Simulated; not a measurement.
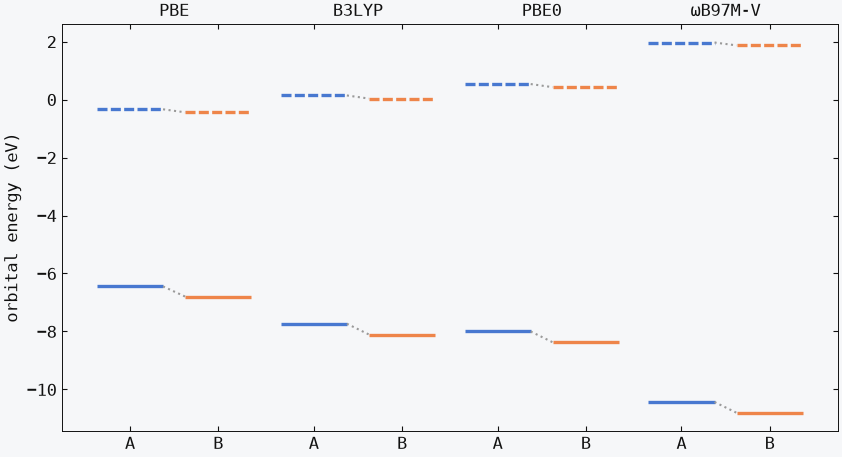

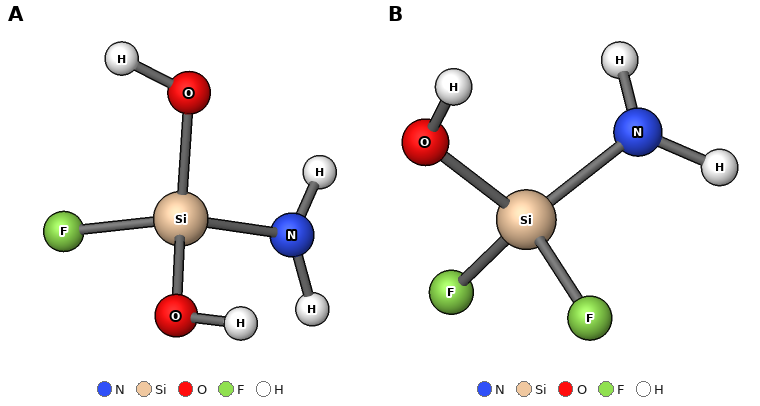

One change: A, SiNH₄O₂F (SMILES N[Si](O)(O)F), becomes B, SiNH₃OF₂ (SMILES N[Si](O)(F)F). OH on Si is replaced by F. HOMO (solid) and LUMO (dashed) computed in def2-TZVPP at PBE0-D4/def2-TZVP geometries, both minima by their frequencies, gas phase. Empty levels above zero depend strongly on the basis.

Q: What does the change do to HOMO and LUMO?

A: PBE: the HOMO falls by 0.35 eV, the LUMO falls by 0.10 eV, and the separation goes from 6.11 to 6.36 eV. B3LYP: the HOMO falls by 0.37 eV, the LUMO falls by 0.11 eV, and the separation goes from 7.88 to 8.14 eV. PBE0: the HOMO falls by 0.37 eV, the LUMO falls by 0.11 eV, and the separation goes from 8.54 to 8.80 eV. ωB97M-V: the HOMO falls by 0.37 eV, the LUMO falls by 0.10 eV, and the separation goes from 12.40 to 12.67 eV.

Q: Do the functionals agree on the effect?

A: They agree on the direction for both levels; the HOMO shift lies between −0.37 and −0.35 eV and the LUMO shift between −0.11 and −0.10 eV, while the separations themselves differ by up to 6.3 eV between functionals.
